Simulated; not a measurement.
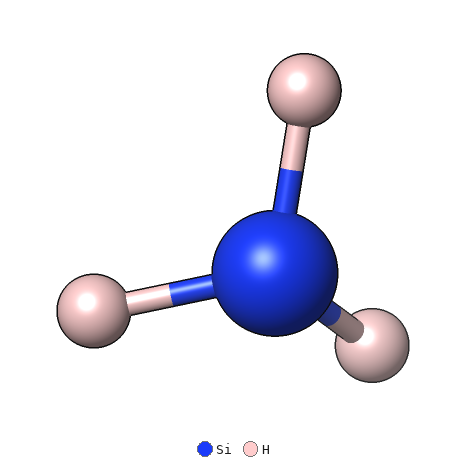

Rendered structure (ball-and-stick style).

The species is neutral and a spin doublet. The geometry was computed by an optimisation with PBE0-D4/def2-TZVP.

**Give the formula.**

SiH3, 4 atoms: 1 silicon and 3 hydrogen.

**Give the symmetry (Schoenflies symbol).**

C3v.

**How many atoms are distinct by symmetry?**

2: 1 Si, 3 H.

More results for the same structure follow; atom numbers are the same in all pictures, views and colours differ.

**Shape**

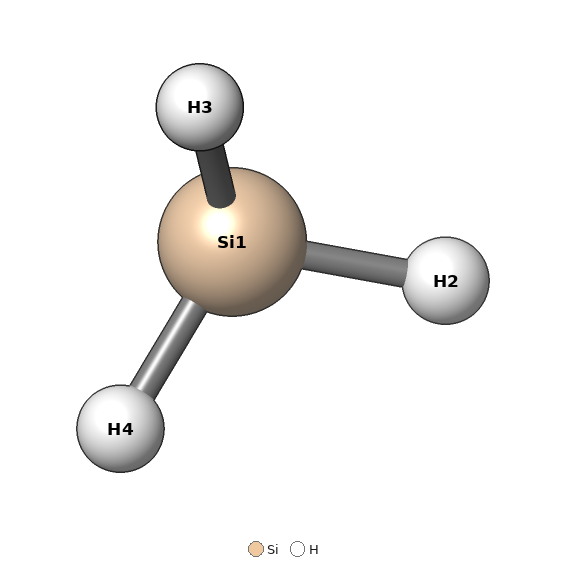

Numbered structure.

Which atoms are bonded, and how long are the bonds?

```json
{"bond": "Si1–H2", "length (Å)": "1.486"}
{"bond": "Si1–H3", "length (Å)": "1.486"}
{"bond": "Si1–H4", "length (Å)": "1.486"}
```

**Thermal motion**

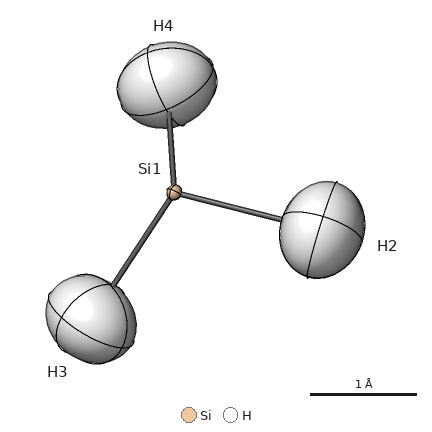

Displacement ellipsoids at the 50 % level, enlarged 3 times, from the internal vibrations of the free molecule (harmonic, no overall translation or rotation; no half-axis is drawn under 0.075 Å). Vibrations computed with UKS PBE0-D4/def2-TZVP. Temperature: 298 K.

Give the displacement parameters, one line for each set of equivalent atoms.

| atom | U_eq (Å²) | rms amplitudes (Å) |
| --- | --- | --- |
| Si1 | 0.00005 | 0.006, 0.006, 0.009 |
| H2, H3, H4 | 0.0088 | 0.085, 0.090, 0.104 |

**Vibrations**

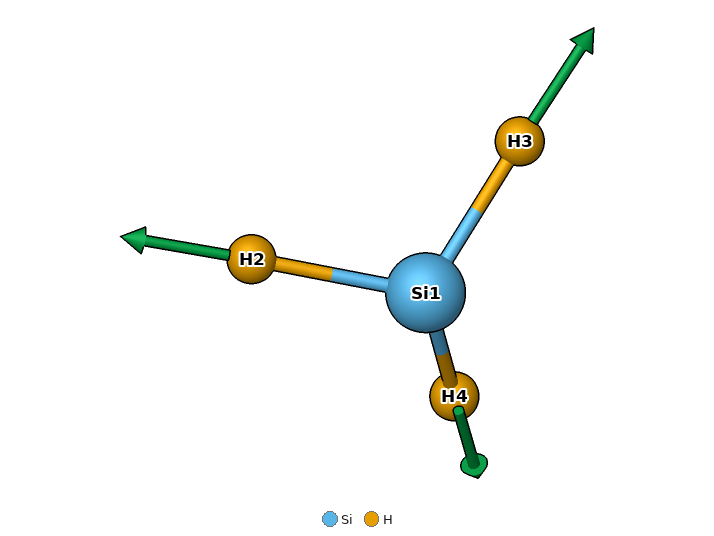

The arrows show one normal mode. Harmonic vibrations computed with UKS PBE0-D4/def2-TZVP at a stationary point of the same level.

**What kind of motion is it?**

Mostly in-phase stretching of 3 Si–H bonds.

**At what wavenumber does it lie?**

2204 cm⁻¹; it is mode 4 of 6 counted from the lowest.

**Charges**

The questions are on Mulliken charges. Level of theory: UKS PBE0-D4/def2-TZVP.

List the Mulliken charges.

| atom | value (e) |
| --- | --- |
| Si1 | −0.01 |
| H2 | 0.00 |
| H3 | 0.00 |
| H4 | 0.00 |

Mulliken values depend strongly on the basis set and can even reverse the polarity of a bond.

Wall-clock times with 4 atoms in the input: PBE0-D4/def2-TZVP relaxation, 1.1 s; PBE0-D4/def2-TZVP vibrational analysis, 4.6 s. They ran on 4 threads of Arm Neoverse V1. Launch command: `dft run in.yaml --threads 4 --pin off --events-out ev --progress --plain --max-ram 9574MiB`. The times give a sense of scale, and aren't a controlled comparison. The hosts were shared with other jobs. The program was a development build.
